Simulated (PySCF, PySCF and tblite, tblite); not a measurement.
# C₅H₈F₂OS: conformers and averaged spectra

Aim: find the conformers of C₅H₈F₂OS (`CCC(=C(F)F)[S@](C)=O`), weigh them, and average their properties.

Programs: PySCF 2.14.0 with density-fitted response routines of our own, and tblite 0.8.0. All values are computed, except where a source is named. Atoms count from 0 throughout.

## Step 1: The starting structure

17 atoms, charge 0, multiplicity 1; geometry from: MMFF94s geometry.

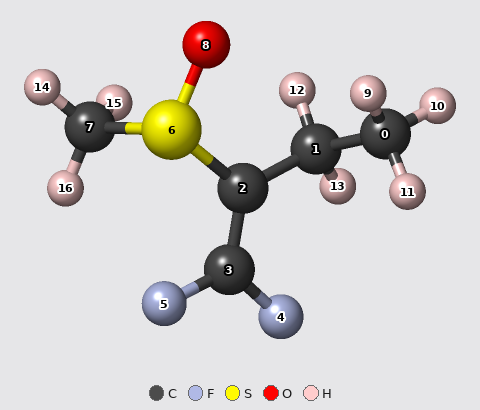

The starting geometry (carbon dark grey, fluorine light blue, sulfur yellow, oxygen red, hydrogen pink), atoms numbered.

## Step 2: GFN2-xTB relaxation, conformer 1

What the job is given:

```
{"job": {"xc": "GFN2-xTB", "basis": "xTB", "kind": "relax"}, "charge": 0, "multiplicity": 1}
C     -2.239500    -0.753900     0.257600
C     -1.032500    -0.519200    -0.632300
C     -0.065400     0.478700    -0.029600
C     -0.053100     1.769800    -0.438800
F     -0.906100     2.184800    -1.380400
F      0.809900     2.644900     0.107900
S      1.097500     0.007200     1.241700
C      2.580600    -0.055900     0.201100
O      0.758700    -1.413500     1.610000
H     -1.974000    -1.143000     1.246700
H     -2.923800    -1.477600    -0.213100
H     -2.810300     0.176100     0.409100
H     -0.513100    -1.473400    -0.779400
H     -1.362400    -0.194700    -1.615100
H      3.399000    -0.443100     0.795400
H      2.397300    -0.721500    -0.642800
H      2.829900     0.946400    -0.147700
```

On the command line:

```sh
> OMP_NUM_THREADS=1 python ens_run.py task.json out
```

This one command runs the whole study; its stages follow in the order run.

Standard output:

```text
step      E/eV     max force
  0    -857.32216    2.723
  1    -857.48689    1.823
  2    -857.54344    0.768
  3    -857.57856    0.521
  4    -857.59648    0.362
  5    -857.60243    0.228
  6    -857.60585    0.219
  7    -857.60843    0.196
  8    -857.61075    0.153
  9    -857.61263    0.120
 10    -857.61407    0.113
 11    -857.61533    0.109
 12    -857.61687    0.134
 13    -857.61887    0.169
 14    -857.62107    0.137
 15    -857.62293    0.114
 16    -857.62436    0.093
 17    -857.62558    0.109
 18    -857.62664    0.109
 19    -857.62735    0.061
 20    -857.62774    0.045
 21    -857.62799    0.039
 22    -857.62799    0.039
 23    -857.62809    0.036
 24    -857.62826    0.035
 25    -857.62832    0.025
 26    -857.62840    0.035
 27    -857.62852    0.023
 28    -857.62857    0.023
 29    -857.62867    0.026
 30    -857.62876    0.033
 31    -857.62884    0.027
 32    -857.62892    0.026
 33    -857.62901    0.031
 34    -857.62912    0.031
 35    -857.62923    0.034
 36    -857.62930    0.023
 37    -857.62935    0.022
 38    -857.62940    0.025
 39    -857.62945    0.019
 40    -857.62949    0.016
 41    -857.62953    0.015
 42    -857.62957    0.022
 43    -857.62962    0.024
 44    -857.62967    0.018
 45    -857.62971    0.018
 46    -857.62975    0.025
 47    -857.62983    0.036
 48    -857.62994    0.045
 49    -857.63007    0.040
 50    -857.63016    0.025
 51    -857.63022    0.018
 52    -857.63027    0.016
 53    -857.63032    0.017
 54    -857.63037    0.020
 55    -857.63041    0.017
 56    -857.63045    0.013
 57    -857.63048    0.015
 58    -857.63053    0.019
 59    -857.63057    0.016
 60    -857.63061    0.014
 61    -857.63064    0.014
 62    -857.63069    0.020
 63    -857.63076    0.025
 64    -857.63085    0.025
 65    -857.63093    0.019
 66    -857.63098    0.015
 67    -857.63103    0.016
 68    -857.63108    0.018
 69    -857.63112    0.020
 70    -857.63116    0.015
 71    -857.63119    0.015
 72    -857.63122    0.015
 73    -857.63125    0.015
 74    -857.63129    0.017
 75    -857.63133    0.018
 76    -857.63140    0.023
 77    -857.63148    0.026
 78    -857.63155    0.021
 79    -857.63159    0.014
 80    -857.63162    0.019
 81    -857.63165    0.019
 82    -857.63169    0.013
 83    -857.63171    0.010
 84    -857.63174    0.011
 85    -857.63176    0.015
 86    -857.63179    0.014
 87    -857.63183    0.016
 88    -857.63187    0.016
 89    -857.63191    0.020
 90    -857.63194    0.022
 91    -857.63198    0.015
 92    -857.63200    0.009
 93    -857.63201    0.010
 94    -857.63202    0.010
 95    -857.63203    0.010
 96    -857.63204    0.007
 97    -857.63205    0.006
 98    -857.63206    0.006
 99    -857.63207    0.007
100    -857.63208    0.006
101    -857.63208    0.005
102    -857.63209    0.004
103    -857.63209    0.004
104    -857.63209    0.004
105    -857.63210    0.005
106    -857.63210    0.006
107    -857.63211    0.005
108    -857.63212    0.006
109    -857.63212    0.005
110    -857.63213    0.007
111    -857.63214    0.007
112    -857.63214    0.007
113    -857.63215    0.006
114    -857.63215    0.005
115    -857.63216    0.006
116    -857.63216    0.004
117    -857.63217    0.004
```

Relaxing gained 0.310 eV and moved the atoms by 0.15 Å on average (rms).

GFN2-xTB relaxation, conformer 2:

What the job is given:

```
{"job": {"xc": "GFN2-xTB", "basis": "xTB", "kind": "relax"}, "charge": 0, "multiplicity": 1}
C     -1.002900    -1.527300    -0.720900
C     -1.495000    -0.120000    -0.371600
C     -0.342500     0.804100    -0.033600
C      0.048200     1.772900    -0.893800
F      1.042800     2.616100    -0.548500
F     -0.539600     1.880600    -2.100300
S      0.453800     0.758900     1.567500
C      2.030300     0.033200     1.039300
O     -0.270200    -0.293500     2.363100
H     -0.499500    -2.002200     0.123600
H     -0.329700    -1.503700    -1.576100
H     -1.868500    -2.159100    -0.986400
H     -2.083900     0.267900    -1.190800
H     -2.178400    -0.176900     0.484100
H      2.621300    -0.175100     1.925100
H      1.840700    -0.901600     0.505300
H      2.566000     0.737600     0.404000
```

Standard output:

```text
step      E/eV     max force
  0    -857.31221    2.601
  1    -857.47034    1.631
  2    -857.52868    0.806
  3    -857.57173    0.553
  4    -857.58803    0.343
  5    -857.59412    0.169
  6    -857.59692    0.206
  7    -857.59977    0.184
  8    -857.60184    0.138
  9    -857.60339    0.089
 10    -857.60446    0.098
 11    -857.60548    0.097
 12    -857.60670    0.125
 13    -857.60820    0.135
 14    -857.60965    0.096
 15    -857.61077    0.092
 16    -857.61161    0.073
 17    -857.61239    0.093
 18    -857.61308    0.084
 19    -857.61356    0.046
 20    -857.61382    0.036
 21    -857.61382    0.036
 22    -857.61392    0.033
 23    -857.61414    0.034
 24    -857.61420    0.033
 25    -857.61430    0.031
 26    -857.61443    0.029
 27    -857.61453    0.033
 28    -857.61467    0.026
 29    -857.61478    0.028
 30    -857.61489    0.027
 31    -857.61499    0.035
 32    -857.61512    0.037
 33    -857.61525    0.029
 34    -857.61535    0.023
 35    -857.61542    0.020
 36    -857.61549    0.024
 37    -857.61555    0.018
 38    -857.61560    0.016
 39    -857.61564    0.014
 40    -857.61569    0.026
 41    -857.61574    0.028
 42    -857.61579    0.019
 43    -857.61582    0.016
 44    -857.61585    0.018
 45    -857.61589    0.022
 46    -857.61593    0.022
 47    -857.61595    0.012
 48    -857.61597    0.013
 49    -857.61599    0.010
 50    -857.61601    0.015
 51    -857.61602    0.012
 52    -857.61604    0.011
 53    -857.61605    0.013
 54    -857.61606    0.011
 55    -857.61608    0.016
 56    -857.61611    0.014
 57    -857.61613    0.013
 58    -857.61616    0.015
 59    -857.61619    0.015
 60    -857.61621    0.016
 61    -857.61624    0.017
 62    -857.61627    0.016
 63    -857.61629    0.011
 64    -857.61630    0.009
 65    -857.61631    0.009
 66    -857.61632    0.007
 67    -857.61633    0.006
 68    -857.61633    0.005
 69    -857.61633    0.005
 70    -857.61634    0.004
 71    -857.61634    0.005
 72    -857.61634    0.006
 73    -857.61634    0.004
 74    -857.61634    0.004
 75    -857.61635    0.004
```

Relaxing gained 0.304 eV and moved the atoms by 0.08 Å on average (rms).

## Step 3: GFN2-xTB relaxation, conformer 3

What the job is given:

```
{"job": {"xc": "GFN2-xTB", "basis": "xTB", "kind": "relax"}, "charge": 0, "multiplicity": 1}
C      2.204400     0.761600    -0.941500
C      1.113300     0.845000     0.122300
C      0.134400    -0.291600     0.028100
C      0.141000    -1.318800     0.865400
F      1.073700    -1.375900     1.858000
F     -0.777800    -2.316700     0.802400
S     -1.123200    -0.218600    -1.271600
C     -2.553600     0.111500    -0.211100
O     -1.255900    -1.616000    -1.807500
H      1.764500     0.839400    -1.941500
H      2.749400    -0.178300    -0.877700
H      2.904100     1.583700    -0.815300
H      1.596200     0.843300     1.126700
H      0.595100     1.798400     0.052400
H     -2.724400    -0.706700     0.487200
H     -2.410000     1.042700     0.341800
H     -3.438200     0.208900    -0.853200
```

Standard output:

```text
step      E/eV     max force
  0    -857.26724    2.552
  1    -857.41721    1.130
  2    -857.46826    0.719
  3    -857.50960    0.448
  4    -857.52005    0.290
  5    -857.52446    0.306
  6    -857.52664    0.151
  7    -857.52890    0.165
  8    -857.53106    0.186
  9    -857.53285    0.168
 10    -857.53454    0.100
 11    -857.53576    0.090
 12    -857.53684    0.079
 13    -857.53810    0.100
 14    -857.53969    0.115
 15    -857.54128    0.092
 16    -857.54252    0.092
 17    -857.54352    0.085
 18    -857.54456    0.097
 19    -857.54561    0.098
 20    -857.54641    0.070
 21    -857.54692    0.047
 22    -857.54731    0.042
 23    -857.54769    0.054
 24    -857.54804    0.052
 25    -857.54832    0.038
 26    -857.54832    0.038
 27    -857.54844    0.034
 28    -857.54870    0.034
 29    -857.54877    0.035
 30    -857.54894    0.050
 31    -857.54920    0.044
 32    -857.54933    0.035
 33    -857.54952    0.035
 34    -857.54970    0.048
 35    -857.54984    0.032
 36    -857.54996    0.025
 37    -857.55008    0.030
 38    -857.55022    0.046
 39    -857.55035    0.038
 40    -857.55045    0.028
 41    -857.55055    0.030
 42    -857.55065    0.043
 43    -857.55076    0.045
 44    -857.55086    0.029
 45    -857.55095    0.023
 46    -857.55105    0.029
 47    -857.55116    0.028
 48    -857.55127    0.029
 49    -857.55139    0.031
 50    -857.55151    0.033
 51    -857.55164    0.037
 52    -857.55175    0.029
 53    -857.55182    0.019
 54    -857.55187    0.019
 55    -857.55191    0.019
 56    -857.55195    0.018
 57    -857.55200    0.017
 58    -857.55204    0.019
 59    -857.55208    0.018
 60    -857.55211    0.014
 61    -857.55213    0.011
 62    -857.55215    0.010
 63    -857.55216    0.009
 64    -857.55217    0.008
 65    -857.55218    0.006
 66    -857.55219    0.007
 67    -857.55220    0.010
 68    -857.55221    0.011
 69    -857.55223    0.011
 70    -857.55225    0.015
 71    -857.55227    0.016
 72    -857.55230    0.015
 73    -857.55232    0.012
 74    -857.55233    0.010
 75    -857.55235    0.012
 76    -857.55236    0.013
 77    -857.55238    0.009
 78    -857.55239    0.006
 79    -857.55239    0.006
 80    -857.55240    0.009
 81    -857.55241    0.010
 82    -857.55242    0.007
 83    -857.55243    0.006
 84    -857.55243    0.008
 85    -857.55244    0.010
 86    -857.55246    0.010
 87    -857.55247    0.006
 88    -857.55247    0.006
 89    -857.55248    0.007
 90    -857.55249    0.006
 91    -857.55249    0.005
 92    -857.55249    0.005
 93    -857.55250    0.005
 94    -857.55250    0.005
 95    -857.55251    0.006
 96    -857.55251    0.007
 97    -857.55252    0.006
 98    -857.55253    0.008
 99    -857.55253    0.007
100    -857.55254    0.007
101    -857.55255    0.008
102    -857.55256    0.007
103    -857.55257    0.006
104    -857.55257    0.005
105    -857.55258    0.006
106    -857.55258    0.006
107    -857.55259    0.004
108    -857.55259    0.004
```

Gain 0.285 eV; displacement 0.11 Å root mean square.

**GFN2-xTB relaxation, conformer 4**

What the job is given:

```
{"job": {"xc": "GFN2-xTB", "basis": "xTB", "kind": "relax"}, "charge": 0, "multiplicity": 1}
C     -1.861400    -0.202100     0.973600
C     -1.440500    -0.873200    -0.326900
C     -0.021600    -0.507500    -0.711900
C      0.213700     0.339600    -1.743900
F     -0.820200     0.894200    -2.391600
F      1.466800     0.665700    -2.096500
S      1.348000    -1.269300     0.144800
C      2.001700     0.210300     0.973500
O      2.341000    -1.686900    -0.898900
H     -1.246700    -0.504400     1.822900
H     -2.906600    -0.472300     1.210800
H     -1.822600     0.888000     0.887000
H     -1.510400    -1.964800    -0.190500
H     -2.143700    -0.615300    -1.111300
H      2.846500    -0.082200     1.584900
H      2.322900     0.944300     0.247000
H      1.226200     0.638700     1.617100
```

Standard output:

```text
step      E/eV     max force
  0    -857.23268    2.479
  1    -857.39184    1.815
  2    -857.45099    0.794
  3    -857.49346    0.603
  4    -857.51256    0.332
  5    -857.51727    0.142
  6    -857.51930    0.175
  7    -857.52107    0.173
  8    -857.52276    0.155
  9    -857.52465    0.159
 10    -857.52628    0.108
 11    -857.52742    0.094
 12    -857.52832    0.079
 13    -857.52931    0.081
 14    -857.53035    0.089
 15    -857.53120    0.063
 16    -857.53174    0.062
 17    -857.53216    0.057
 18    -857.53261    0.062
 19    -857.53306    0.063
 20    -857.53343    0.045
 21    -857.53370    0.041
 22    -857.53396    0.041
 23    -857.53425    0.057
 24    -857.53457    0.058
 25    -857.53487    0.042
 26    -857.53511    0.037
 27    -857.53511    0.037
 28    -857.53522    0.033
 29    -857.53546    0.038
 30    -857.53554    0.027
 31    -857.53567    0.040
 32    -857.53579    0.035
 33    -857.53588    0.026
 34    -857.53601    0.030
 35    -857.53614    0.033
 36    -857.53627    0.031
 37    -857.53638    0.028
 38    -857.53651    0.032
 39    -857.53669    0.043
 40    -857.53690    0.051
 41    -857.53709    0.046
 42    -857.53724    0.044
 43    -857.53740    0.042
 44    -857.53757    0.050
 45    -857.53774    0.054
 46    -857.53791    0.041
 47    -857.53809    0.040
 48    -857.53832    0.059
 49    -857.53863    0.058
 50    -857.53901    0.053
 51    -857.53946    0.055
 52    -857.53999    0.070
 53    -857.54061    0.087
 54    -857.54116    0.064
 55    -857.54150    0.040
 56    -857.54170    0.035
 57    -857.54190    0.054
 58    -857.54209    0.053
 59    -857.54223    0.027
 60    -857.54234    0.029
 61    -857.54247    0.033
 62    -857.54267    0.056
 63    -857.54296    0.064
 64    -857.54328    0.058
 65    -857.54359    0.063
 66    -857.54386    0.047
 67    -857.54421    0.059
 68    -857.54444    0.044
 69    -857.54466    0.035
 70    -857.54488    0.039
 71    -857.54515    0.056
 72    -857.54543    0.050
 73    -857.54563    0.028
 74    -857.54578    0.027
 75    -857.54594    0.045
 76    -857.54612    0.057
 77    -857.54630    0.046
 78    -857.54647    0.033
 79    -857.54664    0.030
 80    -857.54682    0.045
 81    -857.54698    0.047
 82    -857.54710    0.026
 83    -857.54717    0.017
 84    -857.54722    0.022
 85    -857.54727    0.021
 86    -857.54730    0.013
 87    -857.54733    0.012
 88    -857.54736    0.018
 89    -857.54739    0.019
 90    -857.54742    0.011
 91    -857.54744    0.010
 92    -857.54746    0.015
 93    -857.54750    0.024
 94    -857.54755    0.025
 95    -857.54760    0.015
 96    -857.54764    0.015
 97    -857.54768    0.027
 98    -857.54774    0.031
 99    -857.54782    0.028
100    -857.54788    0.015
101    -857.54791    0.012
102    -857.54793    0.015
103    -857.54794    0.012
104    -857.54795    0.004
105    -857.54795    0.004
```

Relaxing gained 0.315 eV and moved the atoms by 0.23 Å on average (rms).

## Step 4: Shieldings, conformer 1: PBE0/pcSseg-1

What the job is given:

```
{"job": {"xc": "PBE0", "basis": "pcSseg-1", "kind": "nmr", "pop": true}, "charge": 0, "multiplicity": 1}
C     -2.273734    -0.670062     0.243706
C     -1.002257    -0.603051    -0.604056
C     -0.066890     0.429645    -0.071257
C     -0.094084     1.707900    -0.388080
F     -0.895120     2.272833    -1.290662
F      0.719473     2.635607     0.122152
S      1.091542    -0.120476     1.259431
C      2.585981    -0.027991     0.175191
O      0.816786    -1.542094     1.427379
H     -2.022041    -0.922522     1.270528
H     -2.937941    -1.435275    -0.148106
H     -2.793907     0.284894     0.231199
H     -0.494625    -1.568911    -0.548413
H     -1.253847    -0.384788    -1.643541
H      3.415647    -0.442918     0.738390
H      2.421347    -0.612602    -0.722951
H      2.776672     1.011840    -0.060819
```

Standard output:

```text
coarse grid: 15272 points
cycle   1  E = -867.3602522126  dE =  1.522e+00  |g| = 1.083e+00  |ddm| = 3.925e+00
cycle   2  E = -866.4532201719  dE =  9.070e-01  |g| = 2.354e+00  |ddm| = 4.506e+00
cycle   3  E = -867.5572718648  dE = -1.104e+00  |g| = 3.587e-01  |ddm| = 3.939e+00
cycle   4  E = -867.5809530469  dE = -2.368e-02  |g| = 1.384e-01  |ddm| = 5.010e-01
cycle   5  E = -867.5842981265  dE = -3.345e-03  |g| = 4.468e-02  |ddm| = 1.364e-01
cycle   6  E = -867.5847505636  dE = -4.524e-04  |g| = 1.346e-02  |ddm| = 5.519e-02
cycle   7  E = -867.5847874910  dE = -3.693e-05  |g| = 3.859e-03  |ddm| = 1.454e-02
cycle   8  E = -867.5847905356  dE = -3.045e-06  |g| = 8.871e-04  |ddm| = 3.965e-03
final grid: 145184 points
cycle   9  E = -867.6640617705  dE = -3.970e-05  |g| = 1.217e-02  |ddm| = 3.278e-02
cycle  10  E = -867.6640099829  dE =  5.179e-05  |g| = 1.998e-02  |ddm| = 3.273e-02
cycle  11  E = -867.6640924136  dE = -8.243e-05  |g| = 3.264e-03  |ddm| = 2.353e-02
cycle  12  E = -867.6640945230  dE = -2.109e-06  |g| = 2.850e-04  |ddm| = 3.449e-03
cycle  13  E = -867.6640945329  dE = -9.834e-09  |g| = 1.635e-04  |ddm| = 3.196e-04
cycle  14  E = -867.6640945368  dE = -3.969e-09  |g| = 3.490e-05  |ddm| = 1.469e-04
cycle  15  E = -867.6640945371  dE = -2.385e-10  |g| = 1.408e-05  |ddm| = 5.397e-05
converged SCF energy = -867.6640945371

GIAO shielding tensors (ppm)
atom      isotropic    diamagn.    paramagn.     s11        s22        s33       span
  0 C      168.545     246.750     -78.205    152.315    165.694    187.627     35.311
  1 C      171.013     244.609     -73.596    155.542    169.430    188.069     32.527
  2 C       69.705     270.376    -200.671     25.669     68.114    115.333     89.664
  3 C       24.378     250.295    -225.918    -55.874     47.513     81.494    137.367
  4 F      254.656     475.206    -220.551    208.537    235.820    319.611    111.075
  5 F      253.389     475.064    -221.675    204.950    248.576    306.641    101.691
  6 S      197.203    1053.159    -855.956     45.863    108.160    437.586    391.723
  7 C      139.292     254.301    -115.009    106.368    126.803    184.704     78.335
  8 O      292.397     398.524    -106.127     72.649    304.142    500.400    427.750
  9 H       30.490      29.908       0.582     25.405     30.497     35.568     10.163
 10 H       30.546      28.214       2.332     25.938     27.085     38.616     12.679
 11 H       30.798      29.812       0.986     26.230     29.746     36.417     10.187
 12 H       28.911      31.559      -2.648     24.690     28.201     33.843      9.152
 13 H       29.437      31.106      -1.669     24.495     28.223     35.593     11.098
 14 H       29.250      28.728       0.522     26.143     26.619     34.987      8.845
 15 H       29.164      31.585      -2.421     26.000     28.679     32.812      6.812
 16 H       29.642      30.944      -1.302     25.404     29.083     34.438      9.034
```

Wall time 40 s (1 thread of Intel Xeon Platinum 8488C, shared host); peak memory 0.88 GiB.

Key values: HOMO -6.89 eV, LUMO -0.26 eV; dipole 1.95 D.

(Part 1 of 2 ends here.)
